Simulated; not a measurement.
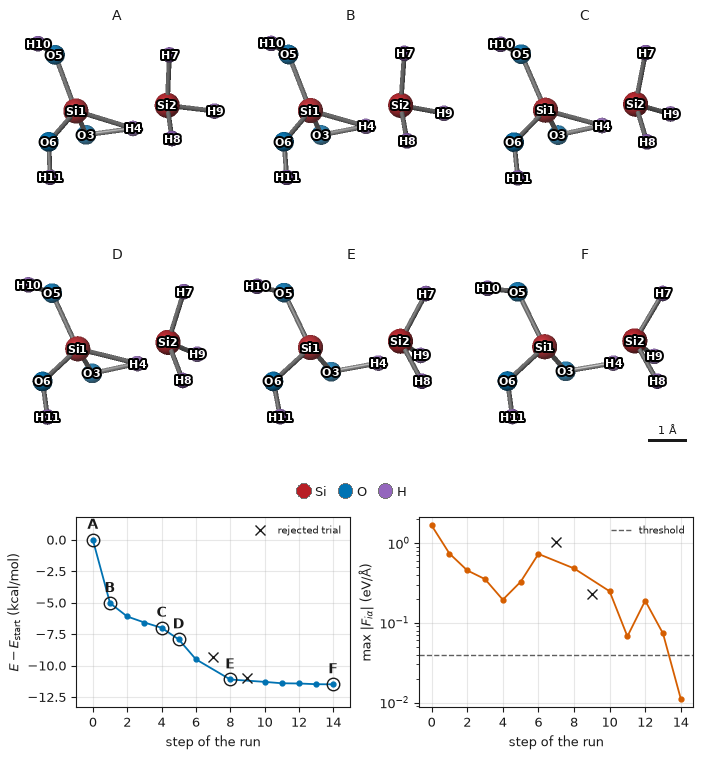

Frames of a constrained relaxation of Si2H6O3, marked on the history of the run. A ball-and-stick model, seen face on.

The reaction that was planned forms Si2–H4 and breaks Si1–Si2, O3–H4 (atoms numbered from 1 in input order).

Level of theory: RKS PBE0-D4/def2-SVP. (held fixed: the distance between atoms 2 (Si) and 4 (H), the distance between atoms 1 (Si) and 2 (Si), the distance between atoms 3 (O) and 4 (H), counting from 1; force threshold 0.04 eV/Å; at most 150 steps)

Question: Describe the path.

Answer: H9 moves most after the best rigid fit: 0.86 Å. By element the largest moves are H 0.86 Å, O 0.39 Å, Si 0.33 Å. Near-neighbour distances that change, for instance: Si1–H4 1.868 → 2.139 Å, Si2–H9 1.468 → 1.563 Å, Si1–O3 1.566 → 1.619 Å, Si1–O5 1.608 → 1.644 Å. Bond angles that change, for instance: Si1–O5–H10 120.9° → 115.6°, H7–Si2–H8 104.9° → 109.4°, H8–Si2–H9 104.6° → 100.3°. After 12 accepted moves (14 points after the start) the energy has fallen by 11.5 kcal/mol. The largest force component left free by the constraints goes from 1.7 to 0.011 eV/Å. The line search rejected the trial steps at points 7, 9 of the run, counted from 0. From step 0 to 1: H9 moves most (0.19 Å), energy −5.03 kcal/mol. From step 1 to 4: H9 moves most (0.23 Å), energy −1.96 kcal/mol. From step 4 to 5: H7 moves most (0.17 Å), energy −0.93 kcal/mol. From step 5 to 8: H9 moves most (0.28 Å), energy −3.18 kcal/mol. From step 8 to 14: H10 moves most (0.13 Å), energy −0.39 kcal/mol.

```csv
step,"E − E(0), kcal/mol","largest force component, eV/Å",note
0,0.00,1.6686,
1,-5.03,0.7409,
2,-6.09,0.4553,
3,-6.57,0.3534,
4,-6.99,0.1949,
5,-7.91,0.3270,
6,-9.49,0.7318,
7,-9.34,1.0243,rejected
8,-11.10,0.4820,
9,-10.99,0.2297,rejected
10,-11.28,0.2490,
11,-11.40,0.0676,
12,-11.41,0.1896,
13,-11.47,0.0735,
14,-11.48,0.0111,
```

Timing: the PBE0-D4/def2-SVP run behind this (11 atoms in its input) took 16 s (wall time) on 8 threads of Arm Neoverse V1. Command: `dft run in.yaml --threads 8 --pin off --events-out ev --progress --plain --max-ram 19148MiB`. The host was shared, so the time is rough. The program was a development build.
